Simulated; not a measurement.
# Σ11 (113) boundary in fcc Ag with Ta (substitutional): structure and resistance, part 2 of 2

How much does the Σ11 (113) boundary in fcc Ag with Ta (substitutional) reflect electrons?

unnamed code; plane-wave DFT, PBE, PAW files; relaxation of a bicrystal slab with its lowest layers held; PAW set soft_1 (the session's first sound run).

So far. Step 2 (Relaxing the bicrystal): The largest force component on a free atom ends at 0.0095 eV/Å, under the tolerance of 0.03, after 5 steps.

### 3. Transmission across the boundary

This step: plane-wave DFT, PBE, PAW files; ballistic transport by layer matching (Landauer), zero bias; boundary relaxed in a short slab, bulk layers laid on; PAW set soft_1.

System of this step: Σ11 (113) boundary in fcc Ag with Ta (substitutional). The cell holds 34 atoms: 33 Ag and 1 Ta. Its edges and angles: a = 2.889 Å, b = 5.005 Å, c = 49.171 Å, α = 90.0°, β = 90.0°, γ = 73.2°. It derives from Ag. Regions: lower grain, 14 atoms (14 Ag); boundary, 9 atoms (8 Ag and 1 Ta); upper grain, 11 atoms (11 Ag). Vacuum lies along c.

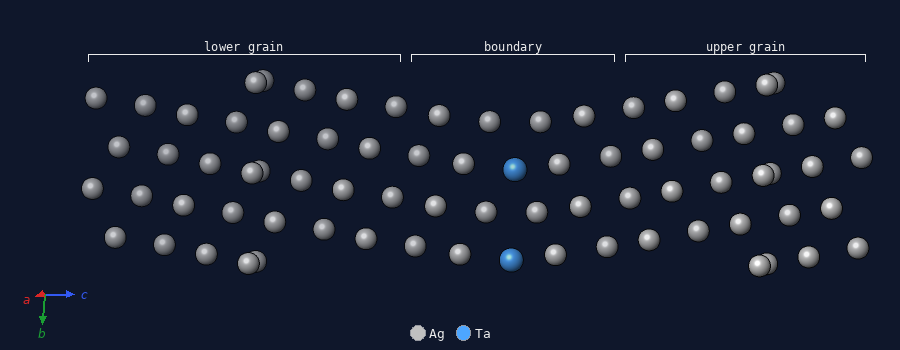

The cell of this step (silver light grey, tantalum blue). 1×2×1 cells are drawn. Some periodic images of atoms are drawn too.

The input, input.yaml:

```yaml
crystal:
  lattice:
    - [2.8893797293, 0.0, 0.0]
    - [1.4446898646, 4.7914942194, 0.0]
    - [0.0, 0.0, 49.1714877398]
  atoms:
    - { symbol: Ag, position: [4.909090909, -9.8181818182, 0.0813479556] }
    - { symbol: Ag, position: [4.6363636362, -9.2727272727, 0.106403851] }
    - { symbol: Ag, position: [4.3636363635, -8.7272727273, 0.1314597465] }
    - { symbol: Ag, position: [4.0909090908, -8.1818181818, 0.1565156419] }
    - { symbol: Ag, position: [3.8181818181, -7.6363636364, 0.1815715374] }
    - { symbol: Ag, position: [3.5454545454, -7.0909090909, 0.2066274328] }
    - { symbol: Ag, position: [3.2727272727, -6.5454545455, 0.2316833283] }
    - { symbol: Ag, position: [2.9999999999, -6.0, 0.2567392238] }
    - { symbol: Ag, position: [2.7272727272, -5.4545454545, 0.2817951192] }
    - { symbol: Ag, position: [2.4545454545, -4.9090909091, 0.3068510147] }
    - { symbol: Ag, position: [2.1818181818, -4.3636363636, 0.3319069101] }
    - { symbol: Ag, position: [1.9090909091, -3.8181818182, 0.3569628056] }
    - { symbol: Ag, position: [1.6363636363, -3.2727272727, 0.382018701] }
    - { symbol: Ag, position: [1.3636363636, -2.7272727273, 0.4070745965] }
    - { symbol: Ag, position: [0.0909090909, 0.8181818182, 0.4321304919] }
    - { symbol: Ag, position: [0.8212266177, 0.3575467647, 0.4584290277] }
    - { symbol: Ag, position: [0.5522971642, 0.8954056716, 0.4852107992] }
    - { symbol: Ag, position: [0.2830569762, 0.4338860475, 0.5099269082] }
    - { symbol: Ta, position: [0.015256571, -0.0305131419, 0.5377110471] }
    - { symbol: Ag, position: [0.2832880095, 0.4334239811, 0.5657747374] }
    - { symbol: Ag, position: [0.5523012508, 0.8953974985, 0.5902609759] }
    - { symbol: Ag, position: [0.8226593895, 0.354681221, 0.6175896589] }
    - { symbol: Ag, position: [0.0925307621, 0.8149384759, 0.6430371944] }
    - { symbol: Ag, position: [1.3652580348, -2.7305160696, 0.6680930899] }
    - { symbol: Ag, position: [1.6379853075, -3.2759706151, 0.6931489853] }
    - { symbol: Ag, position: [1.9107125802, -3.8214251605, 0.7182048808] }
    - { symbol: Ag, position: [2.1834398529, -4.366879706, 0.7432607762] }
    - { symbol: Ag, position: [2.4561671257, -4.9123342514, 0.7683166717] }
    - { symbol: Ag, position: [2.7288943984, -5.4577887969, 0.7933725672] }
    - { symbol: Ag, position: [3.0016216711, -6.0032433423, 0.8184284626] }
    - { symbol: Ag, position: [3.2743489438, -6.5486978878, 0.8434843581] }
    - { symbol: Ag, position: [3.5470762165, -7.0941524333, 0.8685402535] }
    - { symbol: Ag, position: [3.8198034893, -7.6396069787, 0.893596149] }
    - { symbol: Ag, position: [4.092530762, -8.1850615242, 0.9186520444] }
kpoints:
  mp_grid: { grid: [9, 9, 1] }
hamiltonian:
  xc: pbe
  pseudopotentials: { kind: paw, paw: { folder: soft_1 } }
scf:
  occupations: { method: fermi_dirac, width: 0.1 }
output:
  transmission:
    leads: [[8, 9], [27, 28]]
    kmesh: [22, 22]
    e_range: [-0.1, 0.1]
    de: 0.05
  write_potential: true
  write_density: true
  volumetric_format: npy
  elf: true
```

Command:

```bash
$ dft run input.yaml --threads 4 --pin off --max-ram 15360MiB --backend cpu --events-out ev --progress --plain --runs-dir out
```

Numbers of over 12 decimals in the logs are rounded to 6 here.

Output:

```text
[...]
Crystal: 34 atoms, lattice volume = 680.752 Å³
Basis set: ecut = 420 eV, 13321 PW (Γ)
Bands: 384, of which v1, the nominal top of the filled ones, is band 320 counted from 1 (319 counted from 0)
Symmetry: 2 space group operations
[...]
k-points: 25 of 81 (time reversal used)
[...]
SCF iter   1: F=—  HF=-260430.088193 eV  |F-HF|=—  |Δ(HF+E_count)|=         —  Δρ=6.82e-2  dr2=9.21e1  ethr=3.10e-3  ⟨swp⟩=4.9  Hψ=28688  notcnv=0  defer=835
[...]
SCF iter  10: F=-260420.637703 eV  HF=-260420.637704 eV  |F-HF|=2.47e-8  |Δ(HF+E_count)|=   3.97e-7  Δρ=3.55e-6  dr2=8.11e-8  ethr=1.56e-11  ⟨swp⟩=10.5  Hψ=52606  notcnv=0
SCF 1 converged in 10 iterations: F = -260420.637703 eV  dr2 = 8.11e-8
[...]
transmission: 524 of 5187 steps passed
transmission: 1038 of 5187 steps passed
[...]
transmission: 5187 of 5187 steps passed
WARN: The output density's exchange-correlation potential varies sharply where the density is thin. Do not read a vacuum level from v_tot or v_xc, or from such a field of the output density. On a cell that repeats whose density bears no net charge and no dipole along the vacuum's axis use v_es (v_loc + v_h of the components); under efield.dipole_correction with no amplitude use v_es + v_field, which holds any externa [...]
SCF converged after 10 iterations
Free energy (F): -260420.637703 eV
[...]
Internal energy: -260420.304866 eV  (E = F + TS)
E sigma→0 (E₀):  -260420.471285 eV
Entropy (-TS):   -0.332837 eV (-9.789 meV/atom)
Fermi energy:    14.217941 eV
[...]
--- Band table (eV; the first three rows and the last of 25) ---
  k-point 0: bands = [... 316 lower, 12.8828, 13.1569, 13.2672, 13.8746, 13.9556, 14.0792, 14.3164, 14.4353, ... 60 higher]
  k-point 1: bands = [... 316 lower, 12.8703, 12.9715, 13.1519, 13.3151, 13.4921, 13.6964, 13.9885, 14.0793, ... 60 higher]
  k-point 2: bands = [... 316 lower, 12.1913, 12.3100, 12.5424, 12.7764, 12.9344, 13.0947, 13.1920, 13.4581, ... 60 higher]
  k-point 24: bands = [... 316 lower, 14.6992, 14.7740, 14.7936, 14.7995, 14.8457, 14.8891, 14.9406, 15.0531, ... 60 higher]
--- Transmission ---
  basis      : 121 plane waves across, 39 finite elements along
  points     : 133, standing for a mesh of 22 x 22
  energies   : 5 from -0.100000 to 0.100000 eV about the Fermi level, 0.050000 eV apart; the leads are filled to 0.000000 eV, and channels, transmission and decay are at 0.000000 eV
  crystal 0  : Ag2, at the sites [8, 9], period 2.4641 Å, over 18.48 Å; its Hamiltonian steps by up to 8.2 meV
    offset         : up to 0.0000 Å between an atom of the period and one for which it stands
    channels       : 1.568182e0 a spin
    conductance    : none, the energies end too early or step too widely for 300 K: set another output.transmission.e_range or a lower de, or, where they end at an eighth of basis.ecutwfc, a higher one
[...]
channels       : 1.568182e0 a spin
[...]
junction   : crystal 0 to crystal 1, 13.24 to 37.16 Å
    transmission   : 7.863305e-1 a spin
[...]
```

Run time: 14 min. Hardware: 4 threads of Arm Neoverse V1, shared host; peak memory 9.1 GiB.

Reading the cycles: dr2 is the Hartree energy of the density residual (eV), the measure of convergence; HF is the Harris–Foulkes estimate of the energy, which meets the free energy F at convergence.

Numbers from this step:

```yaml
free_energy: -260420.6377 eV
energy_at_zero_smearing: -260420.4713 eV
fermi_energy: 14.22 eV
cell_area: 13.84 Å²
transmission_per_spin_nearest_the_fermi_level: 0.7863
open_channels_per_spin_nearest_the_fermi_level: 1.568
open_channels_per_spin_upper_lead: 1.568
step_of_the_lead_s_potential: 8.2 meV
step_of_the_upper_lead_s_potential: 2.3 meV
```

Per spin. Table of transmission, zone mean by energy, zero at the Fermi level:

```csv
energy (eV),"transmission, zone mean"
-0.1000,0.760
-0.0500,0.775
0.0000,0.786
0.0500,0.773
0.1000,0.769
```

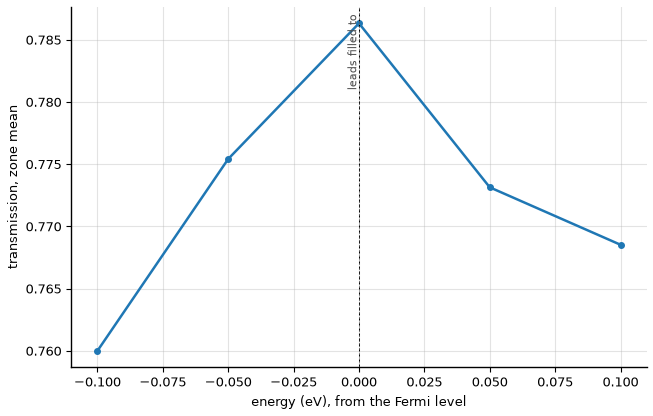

Transmission, zone mean against energy.

Per spin. Table of open channels, zone mean by energy, zero at the Fermi level:

```csv
energy (eV),lead,upper lead
-0.1000,1.54,1.54
-0.0500,1.56,1.56
0.0000,1.57,1.57
0.0500,1.59,1.58
0.1000,1.58,1.58
```

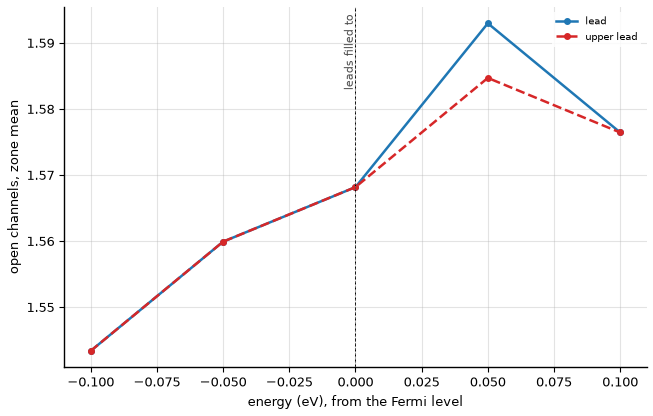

Open channels, zone mean against energy.

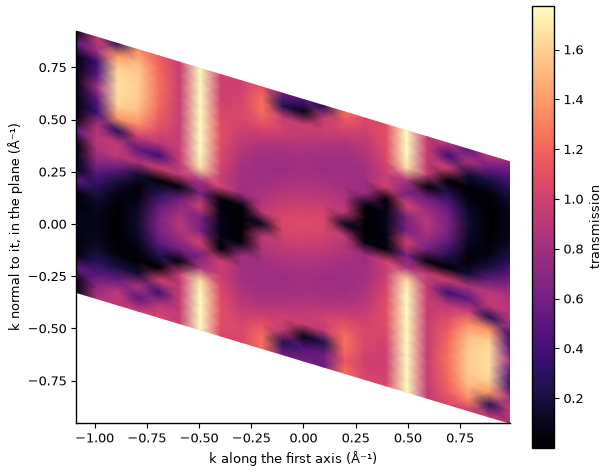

Transmission over k1 and k2. At 0.0000 eV from the Fermi level.

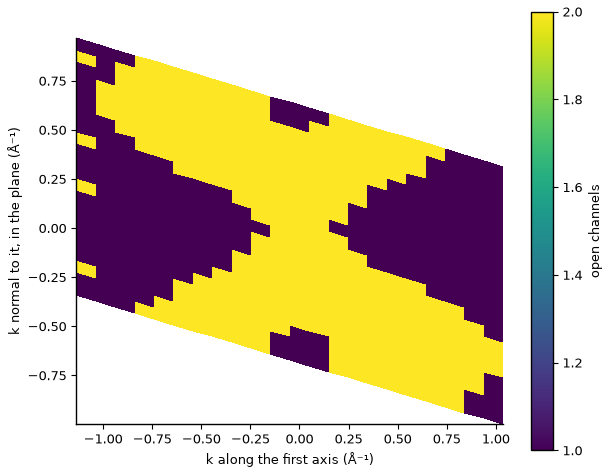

Open channels over k1 and k2. At 0.0000 eV from the Fermi level.

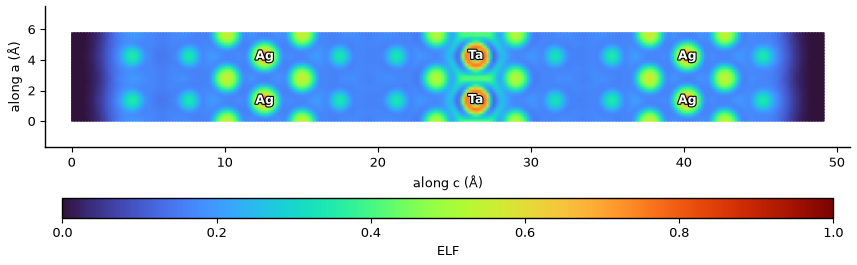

ELF in the ca plane at fractional y = 0.000, with atoms of Ag and Ta within 0.2 Å of it. It is the smooth field of the valence electrons, not physical close to the nuclei. The map starts off the cell's origin, so that atoms lie inside it.

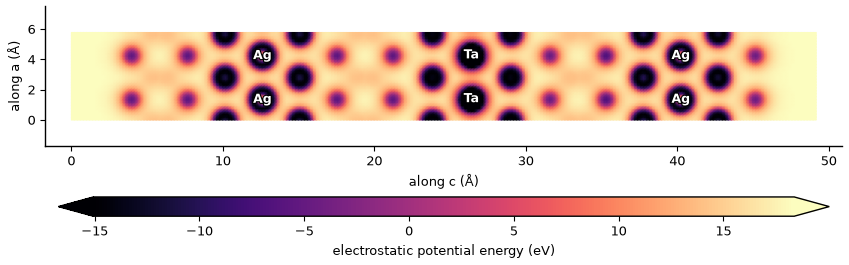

Electrostatic potential energy in the ca plane at fractional y = 0.000, with atoms of Ag and Ta within 0.2 Å of it. With pseudopotentials it is smooth inside the atoms' cores, unlike the true potential. The map starts off the cell's origin, so that atoms lie inside it.

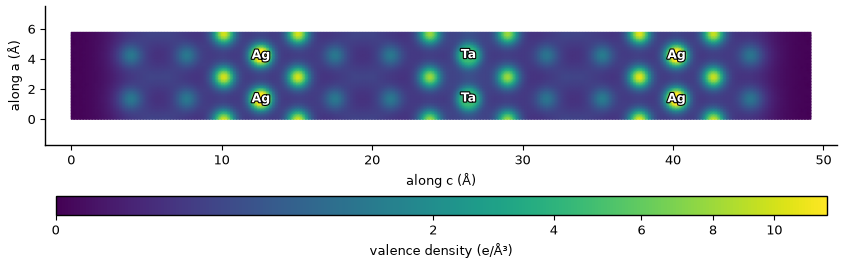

Valence density in the ca plane at fractional y = 0.000, with atoms of Ag and Ta within 0.2 Å of it. It is the smooth field of the valence electrons, not physical close to the nuclei. The map starts off the cell's origin, so that atoms lie inside it. The colour scale is stretched toward low values.

Over the solved energies the transmission per spin lies between 0.760 and 0.786, out of 1.57 channels of the lead on average (up to 1.59).

### 4. Specific resistance

This step: plane-wave DFT, PBE, PAW files; ballistic transport by layer matching (Landauer), zero bias; specific resistance of the boundary; PAW set soft_1.

Numbers from this step:

| Quantity | Value |
| --- | --- |
| area resistance | 1.172 fΩ m² |
| T over the leads' mean channel count | 0.4930 |

Averaged over the energies near the Fermi level, 49.3 % of the channels pass, which makes 1.17 fΩ m².

By hand, with T and the leads' channels N averaged over the energies near the Fermi level: RA = A (h/2e²)(1/T − ½[1/N₁ + 1/N₂]) = 13.84×10⁻²⁰ m² × 12 906 Ω × (1/0.7727 − ½[1/1.568 + 1/1.567]) = 1.17 fΩ m².

### 5. What came out

```
specific resistance of the boundary : 1.17 fΩ m²
share of channels that pass         : 0.493
```

In words: The boundary has a specific resistance of 1.2 fΩ m². The boundary reflects 51 % of the channels; 1.2 fΩ m² is 12×10⁻¹² Ω·cm². That equals the resistance of 72 nm of bulk Ag at 300 K (measured 1.629 µΩ cm, CRC Handbook of Chemistry and Physics, 84th ed., 2003, Electrical Resistivity of Pure Metals). One Ta in 13.8 Å² of boundary is a high coverage. Each plane of this narrow cell holds one atom, so the solute fills a whole plane. One starting structure was relaxed; another shift or atom count at the boundary may lie lower. Spin-orbit coupling is left out, which matters for Ta.

[Logs are printed without paths, hosts, clocks, repeated set-up lines and the standing remarks that a program may print on its own settings, such as how far it seeks lower states.]

[Hosts, paths, dates, database ids (printed as entryN), source tags and the programs' standing remarks are cut or masked in the printed files.]
